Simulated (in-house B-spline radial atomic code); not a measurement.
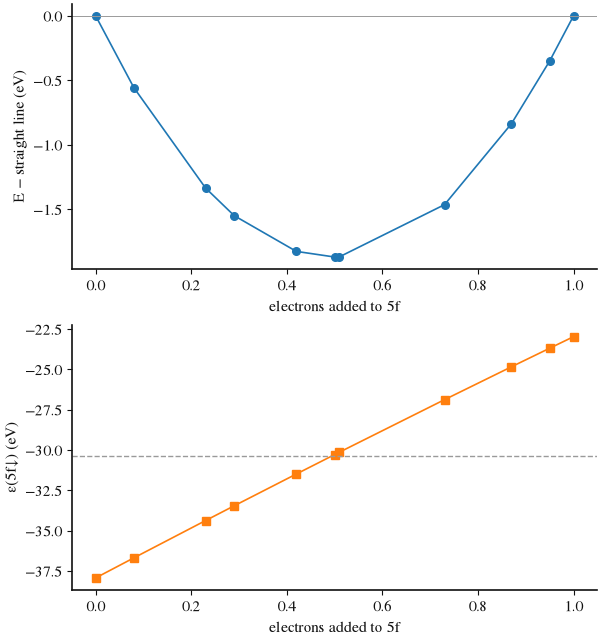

The calculation used an in-house B-spline radial code at this level: non-relativistic TPSSh, spin-polarised, spherical fractional occupations, point nucleus, basis-set limit. The occupation of the 5f shell is varied from Cf³⁺ ([Rn] 5f9 (high spin)) to Cf²⁺ ([Rn] 5f10 (high spin)), with spherical fractional occupations. The plot shows the total energy less the straight line between the end points, and the eigenvalue of 5f↓ (the dashed line is minus the energy to take the whole electron out).

> Describe the curve.

The curve is convex (below the straight line), with the largest deviation among the points computed, −1.87 eV, at 0.5. The end points differ by 30.3 eV, the energy to take the electron out. The eigenvalue, which is the slope of the energy (Janak's theorem), moves from −37.9 eV at 0 to −23.0 eV at 1; for a straight line it would stay constant, and a parabola would sag by an eighth of this change, scaled to a whole electron, 1.87 eV. Convexity is the mark of the delocalisation error, which puts fractional charges too low; for p, d and f shells the spherical spreading of the fraction adds to it. Exact exchange at spherical fractional occupations leaves self-interaction in partly filled shells, which adds to the curvature.

Run times: 11 timed runs behind this took 0.4 to 0.48 s of wall time each (median 0.45 s), on one thread (processor not recorded).
